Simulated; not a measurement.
# Hf2Mo in the C11b ordering: electron–phonon coupling and resistivity

The plan: relax Hf2Mo in the C11b ordering, check its phonons, and, if the lattice is stable, compute its Eliashberg function and ρ(T).

Program: an electronic-structure code. Level of theory: DFT PBE, scalar-relativistic, plane waves, PAW. Results are calculated unless marked as measured.

The structure was built from a prototype and need not be the compound's stable phase.

### Step 1. The starting structure

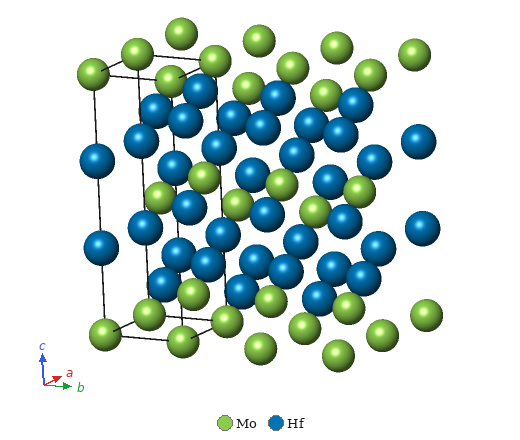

Start, viewed from a free direction; molybdenum green, hafnium blue. 2×3×1 cells are drawn. This picture shows the conventional cell, with its axes. Some periodic images of atoms are drawn too.

Coordinates:

```cif
data_structure
_symmetry_space_group_name_H-M 'P 1'
_symmetry_Int_Tables_number 1
_cell_length_a 3.4298
_cell_length_b 3.4298
_cell_length_c 5.6877
_cell_angle_alpha 72.452
_cell_angle_beta 72.452
_cell_angle_gamma 90.000
_cell_volume 60.52
loop_
_atom_site_label
_atom_site_type_symbol
_atom_site_fract_x
_atom_site_fract_y
_atom_site_fract_z
_atom_site_occupancy
Mo1 Mo 0.00000 0.00000 0.00000 1
Hf2 Hf 0.66667 0.66667 0.66667 1
Hf3 Hf 0.33333 0.33333 0.33333 1
```

### Step 2. Rough relaxation

The start is far from rest, so a relaxation with loose thresholds does the first part.

input.yaml reads:

```yaml
crystal:
  lattice:
    - [3.42984, 0.0, 0.0]
    - [0.0, 3.42984, 0.0]
    - [1.71492, 1.71492, 5.14476]
  atoms:
    - { symbol: Mo, position: [0.0, 0.0, 0.0] }
    - { symbol: Hf, position: [0.66666667, 0.66666667, 0.66666667] }
    - { symbol: Hf, position: [0.33333333, 0.33333333, 0.33333333] }
kpoints:
  mp_grid: { grid: [6, 6, 6] }
hamiltonian:
  xc: pbe
scf:
  occupations: { method: gaussian, width: 0.1 }
output:
  forces: true
  stress: true
  eigenvalues: true
relax:
  adjacent_minimum: "off"
  f_tol: 0.05
  max_steps: 80
  cell: { stress_tol: 0.5 }
```

Launch:

```sh
> dft run input.yaml --threads 4 --pin off --max-ram 8192MiB --backend cpu --events-out ev --progress --plain --runs-dir out
```

Numbers of over 12 decimals in the logs are rounded to 6 here.

The program printed:

```text
The last accepted step is kept in <dir> (removed where the run ends without a failure and the disk answers)
Engine: dft, aarch64-unknown-linux-gnu
Pseudopotentials: kind: paw
Pseudopotential: Mo, paw, valence charge 14, recommended cutoff 420 eV (normal), Mo.paw
Pseudopotential: Hf, paw, valence charge 26, recommended cutoff 420 eV (normal), Hf.paw
Functional definition: PBE
  parameter kappa = 0.804
  parameter beta = 0.066725
  exchange = pbe_x(kappa = kappa, mu = beta*pi^2/3)
  correlation = pbe_c(beta = beta)
Crystal: 3 atoms, lattice volume = 60.522 Å³
Basis set: ecut = 420 eV, 1185 PW (Γ), exchange–correlation on 48×48×80 points (8 copies of the dense FFT grid, shifted against one another)
Bands: 40, of which v1, the nominal top of the filled ones, is band 33 counted from 1 (32 counted from 0)
Symmetry: 16 space group operations
Space group: I4/mmm (ITA 139), of the structure as read, at distance tolerance 3.9e-5 Å
k-points: 30 of 216
Non-local potential: Mo, projectors of the file, l = 0: 3, l = 1: 2, l = 2: 2, l = 3: 1
Non-local potential: Hf, projectors of the file, l = 0: 3, l = 1: 2, l = 2: 2, l = 3: 3
PAW form: soft (Blöchl's): semilocal exchange-correlation on the pseudo side does not see the compensation charge
PAW one-centre angular grid: Mo, 590 points (default); XC on 64 Gauss nodes
PAW one-centre angular grid: Hf, 590 points (default); XC on 64 Gauss nodes
Initial density: superposition of atomic densities (neutral atoms: chi_scale 0, normalization atom), corrected by the library's trained network
Initial wavefunctions: pseudopotential atomic-orbital guess
Functional: x = pbe(κ = 0.804, μ = 0.219515), c = pbe(β = 0.066725)
SCF iter   1: F=—  HF=-36398.240509 eV  |F-HF|=—  |Δ(HF+E_count)|=         —  Δρ=5.11e-3  dr2=1.20e-2  ethr=1.77e-3  ⟨swp⟩=5.0  Hψ=3747  notcnv=0
preconditioner: auto → Kerker (q_TF=auto, 2.768 Å⁻¹)  [metal: Δε(μ)=0.017 eV  Ē_g=17.602 eV  σ=0.100 eV  W_gap=0.09  n_scr=24 (ndim 8)  ℏωp=37.0 eV  f_vac=0.000  D(μ)=6.75/eV (n_scr^D=110)]
SCF iter   2: F=—  HF=-36398.240032 eV  |F-HF|=—  |Δ(HF+E_count)|=   4.76e-4  Δρ=2.93e-3  dr2=4.25e-3  ethr=1.82e-5  ⟨swp⟩=2.0  Hψ=1606  notcnv=0
SCF iter   3: F=—  HF=-36398.239319 eV  |F-HF|=—  |Δ(HF+E_count)|=   7.13e-4  Δρ=4.79e-4  dr2=1.45e-4  ethr=6.43e-6  ⟨swp⟩=2.0  Hψ=1324  notcnv=0
SCF iter   4: F=—  HF=-36398.239326 eV  |F-HF|=—  |Δ(HF+E_count)|=   7.16e-6  Δρ=2.15e-4  dr2=2.32e-5  ethr=2.20e-7  ⟨swp⟩=2.0  Hψ=2146  notcnv=0
SCF iter   5: F=—  HF=-36398.239280 eV  |F-HF|=—  |Δ(HF+E_count)|=   4.65e-5  Δρ=7.79e-5  dr2=1.79e-6  ethr=3.51e-8  ⟨swp⟩=2.2  Hψ=2157  notcnv=0
SCF iter   6: F=—  HF=-36398.239270 eV  |F-HF|=—  |Δ(HF+E_count)|=   1.00e-5  Δρ=2.11e-5  dr2=1.50e-7  ethr=2.72e-9  ⟨swp⟩=2.0  Hψ=1823  notcnv=0
SCF iter   7: F=-36398.239270 eV  HF=-36398.239270 eV  |F-HF|=3.59e-9  |Δ(HF+E_count)|=   2.30e-8  Δρ=3.65e-6  dr2=9.34e-9  ethr=1.52e-10  ⟨swp⟩=8.1  Hψ=5026  notcnv=0
SCF 1 converged in 7 iterations: F = -36398.239270 eV  dr2 = 9.34e-9
  greatest PAW one-centre occupation: 0.998 electrons in one spin orbital (limit 2), on the Hf atom at site 2 (counted from 0), in its partial waves of l = 0
relax step   1: F+E_penalty+E_count = -36398.23926962 eV  Δ(F+E_penalty+E_count) = +0.000e0 eV  max|allowed force component| = 2.410e0 eV/Å  Δτ_max = 0.0000 Å  P = -4.302 GPa  Ω = 60.522 Å³  (7 SCF iters, dr2 threshold 1.00e-7 eV, accepted)
Crystal: 3 atoms, lattice volume = 58.816 Å³
Basis set: ecut = 420 eV, 1169 PW (Γ), exchange–correlation on 48×48×80 points (8 copies of the dense FFT grid, shifted against one another)
Initial density: handed on by an earlier stage of this run
Initial wavefunctions: those handed on with the density
SCF iter   1: F=—  HF=-36399.311877 eV  |F-HF|=—  |Δ(HF+E_count)|=         —  Δρ=4.76e-2  dr2=5.34e0  ethr=3.10e-3  ⟨swp⟩=7.9  Hψ=4423  notcnv=0
preconditioner: auto → Kerker (q_TF=auto, 2.781 Å⁻¹)  [metal: Δε(μ)=0.020 eV  Ē_g=17.757 eV  σ=0.100 eV  W_gap=0.11  n_scr=24 (ndim 8)  ℏωp=37.5 eV  f_vac=0.000  D(μ)=4.82/eV (n_scr^D=54)]
SCF iter   2: F=—  HF=-36398.888354 eV  |F-HF|=—  |Δ(HF+E_count)|=   4.24e-1  Δρ=2.27e-2  dr2=1.43e0  ethr=3.10e-3  ⟨swp⟩=2.0  Hψ=1591  notcnv=0  defer=47
SCF iter   3: F=—  HF=-36398.719187 eV  |F-HF|=—  |Δ(HF+E_count)|=   1.69e-1  Δρ=4.78e-3  dr2=2.19e-2  ethr=2.16e-3  ⟨swp⟩=2.2  Hψ=1491  notcnv=0  defer=47
SCF iter   4: F=—  HF=-36398.716834 eV  |F-HF|=—  |Δ(HF+E_count)|=   2.35e-3  Δρ=1.99e-3  dr2=3.35e-3  ethr=3.33e-5  ⟨swp⟩=2.1  Hψ=2298  notcnv=0  defer=46
SCF iter   5: F=—  HF=-36398.713038 eV  |F-HF|=—  |Δ(HF+E_count)|=   3.80e-3  Δρ=8.16e-4  dr2=1.05e-3  ethr=5.07e-6  ⟨swp⟩=2.0  Hψ=2139  notcnv=0  defer=46
SCF iter   6: F=—  HF=-36398.712826 eV  |F-HF|=—  |Δ(HF+E_count)|=   2.12e-4  Δρ=2.64e-4  dr2=7.32e-5  ethr=1.60e-6  ⟨swp⟩=2.0  Hψ=1760  notcnv=0  defer=46
SCF iter   7: F=—  HF=-36398.712833 eV  |F-HF|=—  |Δ(HF+E_count)|=   7.37e-6  Δρ=6.21e-5  dr2=2.47e-6  ethr=1.11e-7  ⟨swp⟩=1.9  Hψ=1281  notcnv=0  defer=46
SCF iter   8: F=—  HF=-36398.712833 eV  |F-HF|=—  |Δ(HF+E_count)|=   4.69e-7  Δρ=1.83e-5  dr2=4.13e-7  ethr=4.55e-10  ⟨swp⟩=10.4  Hψ=5698  notcnv=0
SCF iter   9: F=-36398.712833 eV  HF=-36398.712833 eV  |F-HF|=1.04e-8  |Δ(HF+E_count)|=   4.07e-8  Δρ=4.00e-6  dr2=1.35e-8  ethr=4.55e-10  ⟨swp⟩=4.0  Hψ=4124  notcnv=0
SCF 2 converged in 9 iterations: F = -36398.712833 eV  dr2 = 1.35e-8
relax step   2: F+E_penalty+E_count = -36398.71283283 eV  Δ(F+E_penalty+E_count) = -4.736e-1 eV  max|allowed force component| = 4.117e-1 eV/Å  Δτ_max = 0.1950 Å  P = +2.862 GPa  Ω = 58.816 Å³  energy of the carried Pulay correction = +4.219e-4 eV  (9 SCF iters, dr2 threshold 3.00e-7 eV, accepted)
Crystal: 3 atoms, lattice volume = 60.327 Å³
iter 1 solved again at ethr=1.38e-5 eV; its pass at ethr=3.10e-3 eV (dr2=9.09e-3 eV) is discarded
SCF iter   1: F=—  HF=-36398.741442 eV  |F-HF|=—  |Δ(HF+E_count)|=         —  Δρ=3.30e-3  dr2=9.16e-3  ethr=1.38e-5  ⟨swp⟩=1.3  Hψ=6335  notcnv=0
preconditioner: auto → Kerker (q_TF=auto, 2.769 Å⁻¹)  [metal: Δε(μ)=0.015 eV  Ē_g=17.759 eV  σ=0.100 eV  W_gap=0.09  n_scr=24 (ndim 8)  ℏωp=37.0 eV  f_vac=0.000  D(μ)=4.29/eV (n_scr^D=48)]
SCF iter   2: F=—  HF=-36398.740371 eV  |F-HF|=—  |Δ(HF+E_count)|=   1.07e-3  Δρ=2.01e-3  dr2=3.62e-3  ethr=1.38e-5  ⟨swp⟩=1.0  Hψ=1201  notcnv=0
SCF iter   3: F=—  HF=-36398.739668 eV  |F-HF|=—  |Δ(HF+E_count)|=   7.03e-4  Δρ=2.78e-4  dr2=7.85e-5  ethr=5.48e-6  ⟨swp⟩=2.0  Hψ=1464  notcnv=0
SCF iter   4: F=—  HF=-36398.739665 eV  |F-HF|=—  |Δ(HF+E_count)|=   3.22e-6  Δρ=1.50e-4  dr2=1.47e-5  ethr=1.19e-7  ⟨swp⟩=2.0  Hψ=2007  notcnv=0
SCF iter   5: F=—  HF=-36398.739640 eV  |F-HF|=—  |Δ(HF+E_count)|=   2.45e-5  Δρ=6.61e-5  dr2=1.34e-6  ethr=2.23e-8  ⟨swp⟩=2.0  Hψ=2187  notcnv=0
SCF iter   6: F=-36398.739641 eV  HF=-36398.739641 eV  |F-HF|=5.10e-8  |Δ(HF+E_count)|=   4.09e-7  Δρ=1.38e-5  dr2=9.27e-8  ethr=4.55e-10  ⟨swp⟩=7.0  Hψ=5858  notcnv=0
SCF 3 converged in 6 iterations: F = -36398.739641 eV  dr2 = 9.27e-8
relax step   3: F+E_penalty+E_count = -36398.73964083 eV  Δ(F+E_penalty+E_count) = -2.681e-2 eV  max|allowed force component| = 1.543e-1 eV/Å  Δτ_max = 0.0123 Å  P = -1.056 GPa  Ω = 60.327 Å³  energy of the carried Pulay correction = +4.764e-5 eV  (6 SCF iters, dr2 threshold 3.00e-7 eV, accepted)
[...]
relax step   4: F+E_penalty+E_count = -36398.74201524 eV  Δ(F+E_penalty+E_count) = -2.374e-3 eV  max|allowed force component| = 2.926e-3 eV/Å  Δτ_max = 0.0065 Å  P = -0.009 GPa  Ω = 59.954 Å³  energy of the carried Pulay correction = +1.392e-4 eV  (6 SCF iters, dr2 threshold 3.00e-7 eV, accepted)
Initial wavefunctions: pseudopotential atomic-orbital guess (no wavefunctions were taken with the density)
iter 1 solved again at ethr=1.26e-8 eV; its pass at ethr=3.10e-3 eV (dr2=8.34e-6 eV) is discarded
SCF iter   1: F=—  HF=-36398.741843 eV  |F-HF|=—  |Δ(HF+E_count)|=         —  Δρ=3.40e-5  dr2=6.31e-8  ethr=1.26e-8  ⟨swp⟩=3.5  Hψ=7403  notcnv=0
preconditioner: auto → Kerker (q_TF=auto, 2.772 Å⁻¹)  [metal: Δε(μ)=0.024 eV  Ē_g=17.772 eV  σ=0.100 eV  W_gap=0.13  n_scr=24 (ndim 8)  ℏωp=37.1 eV  f_vac=0.000  D(μ)=4.41/eV (n_scr^D=50)]
SCF iter   2: F=—  HF=-36398.741852 eV  |F-HF|=—  |Δ(HF+E_count)|=   8.52e-6  Δρ=1.94e-5  dr2=4.37e-8  ethr=9.55e-11  ⟨swp⟩=2.3  Hψ=2255  notcnv=0
SCF iter   3: F=—  HF=-36398.741852 eV  |F-HF|=—  |Δ(HF+E_count)|=   1.52e-7  Δρ=1.07e-5  dr2=1.16e-8  ethr=6.62e-11  ⟨swp⟩=2.5  Hψ=2250  notcnv=0
iter 4 did not close the SCF: its close was put off for the readings that it lacked (scf_convergence_deferred on its scf_iter line)
SCF iter   4: F=-36398.741852 eV  HF=-36398.741852 eV  |F-HF|=1.32e-8  |Δ(HF+E_count)|=   5.83e-8  Δρ=4.64e-6  dr2=2.29e-9  ethr=1.75e-11  ⟨swp⟩=2.3  Hψ=2196  notcnv=0
iter 5 did not close the SCF: its close was put off for the readings that it lacked (scf_convergence_deferred on its scf_iter line)
SCF iter   5: F=-36398.741852 eV  HF=-36398.741852 eV  |F-HF|=6.84e-10  |Δ(HF+E_count)|=   1.29e-8  Δρ=1.12e-6  dr2=1.86e-10  ethr=3.48e-12  ⟨swp⟩=2.9  Hψ=2200  notcnv=0
SCF iter   6: F=-36398.741852 eV  HF=-36398.741852 eV  |F-HF|=7.28e-12  |Δ(HF+E_count)|=  7.20e-10  Δρ=1.49e-7  dr2=5.94e-12  ethr=1.00e-12  ⟨swp⟩=2.8  Hψ=3745  notcnv=0
SCF 5 converged in 6 iterations: F = -36398.741852 eV  dr2 = 5.94e-12
relax step   5: F+E_penalty+E_count = -36398.74185191 eV  Δ(F+E_penalty+E_count) = +1.633e-4 eV  max|allowed force component| = 3.144e-3 eV/Å  Δτ_max = 0.0000 Å  P = -0.002 GPa  Ω = 59.954 Å³  stress off target by 1.47e-1 GPa  SCF on the basis re-selected at this cell (its energy is not comparable with the rows above)  (6 SCF iters)
basis re-selected at this cell: Δ(F+E_penalty+E_count) = +1.633e-4 eV, ΔP = +0.008 GPa vs the last step (what re-selecting the basis moved, of the pressure what is left beyond the Pulay correction that the steps carried, after the strain that the cell walked since its last selection, with what the two solves' SCF thresholds leave and, on support functions, any second-order correction that the steps lacked; it is no m [...]
SCF converged after 6 iterations
Free energy (F): -36398.741852 eV
Harris-Foulkes:  -36398.741852 eV  (|F-HF|=7.28e-12)
Internal energy: -36398.719793 eV  (E = F + TS)
E sigma→0 (E₀):  -36398.730822 eV
Entropy (-TS):   -0.022059 eV (-7.353 meV/atom)
Fermi energy:    19.837621 eV
--- Per-component energies (eV) ---
  E_band       = 35.652289
  E_kinetic    = 1291.585183
  E_local      = -11080.348168  (includes V_loc(G=0)·N_el)
  E_nonlocal   = -2343.765552
  E_hartree    = 5116.117466
  E_xc         = -784.094145
  E_vxc        = -761.910806  (∫ρ·V_xc dr)
  E_paw        = -17058.037057  (= ΣΔE_a)
  E_vpaw       = 2697.856661  (= ΣTr[D̂ρ^β])
  E_aug_tail   = 0.000054  (compensation charges beyond the density's cutoff)
  E_ewald      = -11540.177574
  E_smearing   = -0.022059  (= −TS)
  E_closure    = -0.000000  (closes the sum)
  Σ components = -36398.741852   (vs F -36398.741852, Δ=0.00e0)
--- Forces (eV/Å), atoms counted from 1 ---
  atom   1  Mo     0.00000000     0.00000000     0.00000000
  atom   2  Hf     0.00000000     0.00000000    -0.00314404
  atom   3  Hf     0.00000000     0.00000000     0.00314404
  max |Σ_I F_I| component: 8.67e-19 eV/Å
--- Stress (GPa, compression-positive) ---
       -0.075934       0.000000       0.000000
        0.000000      -0.075934       0.000000
        0.000000       0.000000       0.147030
  P = ⅓ Tr σ = -0.0016 GPa (-0.016 kbar)
--- Band table (eV; the first three rows and the last of 30) ---
  k-point 0: bands = [... 29 lower, 17.5695, 18.8298, 20.0621, 20.1932, 20.1932, 22.6482, 22.6630, 22.6630, ... 3 higher]
  k-point 1: bands = [... 29 lower, 17.2728, 19.2088, 20.1024, 20.1675, 20.1675, 21.8867, 21.8867, 23.0412, ... 3 higher]
  k-point 2: bands = [... 29 lower, 16.9121, 20.0710, 20.1170, 20.1170, 20.1895, 21.3668, 21.3668, 22.3176, ... 3 higher]
  k-point 29: bands = [... 29 lower, 18.5928, 18.7472, 18.8731, 19.1526, 20.5182, 21.1788, 22.3354, 22.3455, ... 3 higher]
--- Relaxed structure (4 steps of the walk, 4 accepted, 1 SCFs on fresh bases) ---
  F+E_penalty+E_count = -36398.74185191 eV   max|allowed force component| = 3.144e-3 eV/Å   (the final SCF, on the basis selected at the relaxed cell)
  cell:  # Å, volume = 59.9537 Å³
    - [3.395292, 0, 0.0]
    - [0, 3.395292, 0.0]
    - [1.697646, 1.697646, 5.200697]
  atoms:
    - { symbol: Mo, position: [0, 0, -1.1239419499819926e-19] }
    - { symbol: Hf, position: [0.648284, 0.648284, 0.703433] }
    - { symbol: Hf, position: [0.351716, 0.351716, 0.296567] }
```

Wall time 6.5 s (4 threads of Arm Neoverse V1, shared host); peak memory 0.42 GiB.

The steps of the relaxation:

| step | energy less that of the first step (eV) | largest force component (eV/Å) | pressure (GPa) | volume (Å³) |
| --- | --- | --- | --- | --- |
| 1 | 0.0000 | 2.4098 | -4.30 | 60.52 |
| 2 | -0.4736 | 0.4117 | 2.86 | 58.82 |
| 3 | -0.5004 | 0.1543 | -1.06 | 60.33 |
| 4 | -0.5027 | 0.0029 | -0.01 | 59.95 |
| 5* | -0.5026 | 0.0031 | 0.00 | 59.95 |

Relaxation steps marked * repeat the geometry before them on a plane-wave basis chosen anew for their cell, so energy and pressure can jump there.

Forces are held to the 16 operations that the run works with; a distortion that breaks them can't arise in this run.

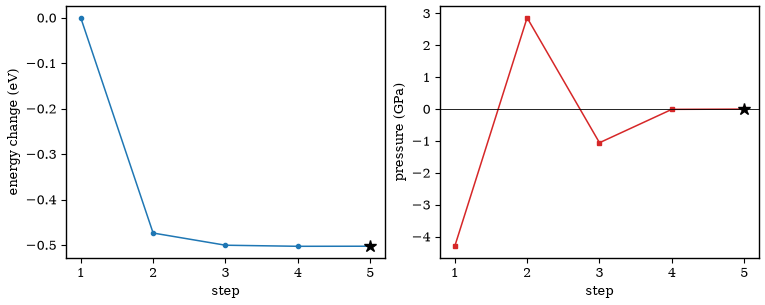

Energy and pressure along the relaxation. Stars mark steps on a basis chosen anew.

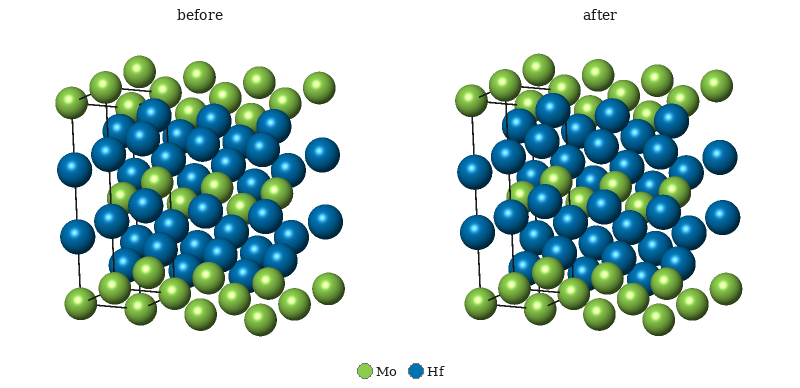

The structure before and after the relaxation, drawn at the same scale.

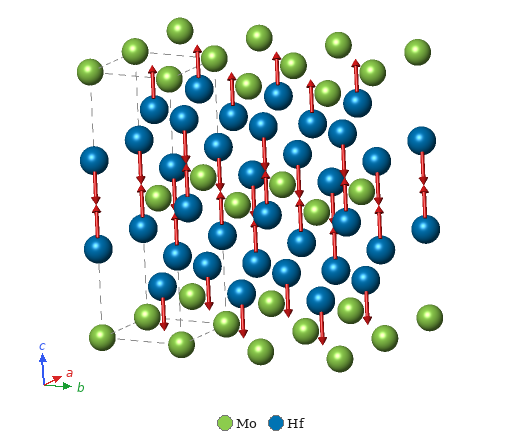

Displacements in the relaxation, exaggerated, measured against the changing cell; the longest in the cell stands for 0.19 Å. 2×3×1 conventional cells are drawn. Some periodic images of atoms are drawn too.

| conventional cell, symmetrised | before | after | change |
| --- | --- | --- | --- |
| a (Å) | 3.430 | 3.395 | -1.0 % |
| b (Å) | 3.430 | 3.395 | -1.0 % |
| c (Å) | 10.290 | 10.401 | +1.1 % |
| volume (Å³/atom) | 20.17 | 19.98 | -0.9 % |

The atoms that moved most (Å, as changes of fractional coordinates times the final cell):

| atom | dx | dy | dz | length |
| --- | --- | --- | --- | --- |
| Hf3 | 0.000 | 0.000 | -0.191 | 0.191 |
| Hf2 | 0.000 | 0.000 | 0.191 | 0.191 |

The relaxed structure:

```cif
data_structure
_symmetry_space_group_name_H-M 'P 1'
_symmetry_Int_Tables_number 1
_cell_length_a 3.3953
_cell_length_b 3.3953
_cell_length_c 5.7281
_cell_angle_alpha 72.760
_cell_angle_beta 72.760
_cell_angle_gamma 90.000
_cell_volume 59.95
loop_
_atom_site_label
_atom_site_type_symbol
_atom_site_fract_x
_atom_site_fract_y
_atom_site_fract_z
_atom_site_occupancy
Mo1 Mo 0.00000 0.00000 0.00000 1
Hf2 Hf 0.64828 0.64828 0.70343 1
Hf3 Hf 0.35172 0.35172 0.29657 1
```

Numbers from this step:

```yaml
pressure: -0.001613 GPa
volume_per_atom: 19.98 Å³
metallic_on_mesh: yes
gap_on_the_k_mesh: 0 eV
```

The largest force is now 0.0031 eV/Å and the largest stress component 0.15 GPa.

### Step 3. Relaxation

Lattice constant and positions set the bands and the force constants, so the cell is relaxed first.

input.yaml, the sections that differ from step 2:

```yaml
crystal:
  lattice:
    - [3.395291514, 0.0, 0.0]
    - [0.0, 3.395291514, 0.0]
    - [1.697645757, 1.697645757, 5.2006974863]
  atoms:
    - { symbol: Mo, position: [0.0, 0.0, 0.0] }
    - { symbol: Hf, position: [0.6482835539, 0.6482835539, 0.7034328922] }
    - { symbol: Hf, position: [0.3517164461, 0.3517164461, 0.2965671078] }
kpoints:
  mp_grid: { grid: [10, 10, 10] }
relax:
  adjacent_minimum: "off"
  f_tol: 0.005
  max_steps: 80
  cell: { stress_tol: 0.05 }
# hamiltonian, scf, output: as in step 2
```

The program printed:

```text
[the first part of the log is left out]
  E_vxc        = -761.973126  (∫ρ·V_xc dr)
  E_paw        = -17058.043035  (= ΣΔE_a)
  E_vpaw       = 2697.832882  (= ΣTr[D̂ρ^β])
  E_aug_tail   = 0.000053  (compensation charges beyond the density's cutoff)
  E_ewald      = -11542.399761
  E_smearing   = -0.021053  (= −TS)
  E_closure    = -0.000000  (closes the sum)
  Σ components = -36398.753487   (vs F -36398.753487, Δ=0.00e0)
--- Forces (eV/Å), atoms counted from 1 ---
  atom   1  Mo     0.00000000     0.00000000     0.00000000
[...]
0.000000      -0.010847       0.000000
        0.000000       0.000000      -0.017758
  P = ⅓ Tr σ = -0.0132 GPa (-0.132 kbar)
--- Band table (eV; the first three rows and the last of 102) ---
[...]
--- Relaxed structure (3 steps of the walk, 3 accepted, 1 SCFs on fresh bases) ---
[...]
cell:  # Å, volume = 59.9237 Å³
    - [3.387639, 0, 0.0]
    - [0, 3.387639, 0.0]
    - [1.693820, 1.693820, 5.221606]
  atoms:
    - { symbol: Mo, position: [0, 0, 0.0] }
    - { symbol: Hf, position: [0.648163, 0.648163, 0.703674] }
    - { symbol: Hf, position: [0.351837, 0.351837, 0.296326] }
```

The job ended after 14 s (4 threads; peak memory 0.52 GiB; 53 s of CPU time).

Relaxation path:

| step | energy less that of the first step (eV) | largest force component (eV/Å) | pressure (GPa) | volume (Å³) |
| --- | --- | --- | --- | --- |
| 1 | 0.0000 | 0.0013 | -0.15 | 59.95 |
| 2 | -0.0002 | 0.0142 | 0.33 | 59.75 |
| 3 | -0.0004 | 0.0011 | -0.01 | 59.92 |
| 4 | -0.0004 | 0.0011 | -0.01 | 59.92 |

The log counts 1 steps on a newly chosen plane-wave basis, not all of them marked here; energy and pressure can jump at such steps.

| conventional cell, symmetrised | before | after | change |
| --- | --- | --- | --- |
| a (Å) | 3.395 | 3.388 | -0.2 % |
| b (Å) | 3.395 | 3.388 | -0.2 % |
| c (Å) | 10.401 | 10.443 | +0.4 % |
| volume (Å³/atom) | 19.98 | 19.97 | -0.1 % |

The relaxed structure:

```xyz
3
Lattice="3.3876 0.0000 0.0000 0.0000 3.3876 0.0000 1.6938 1.6938 5.2216" Properties=species:S:1:pos:R:3 pbc="T T T"
Mo    0.0000    0.0000    0.0000
Hf    3.3876    3.3876    3.6743
Hf    1.6938    1.6938    1.5473
```

Numbers from this step:

```yaml
pressure: -0.01315 GPa
volume_per_atom: 19.97 Å³
```

The largest force is now 0.0011 eV/Å and the largest stress component 0.018 GPa.

[end of part 1 of 4]

[Logs are printed without paths, hosts, clocks, repeated set-up lines and the standing remarks that a program may print on its own settings, such as how far it seeks lower states.]

[Hosts, paths, dates, database ids (printed as entryN), source tags and the programs' standing remarks are cut or masked in the printed files.]
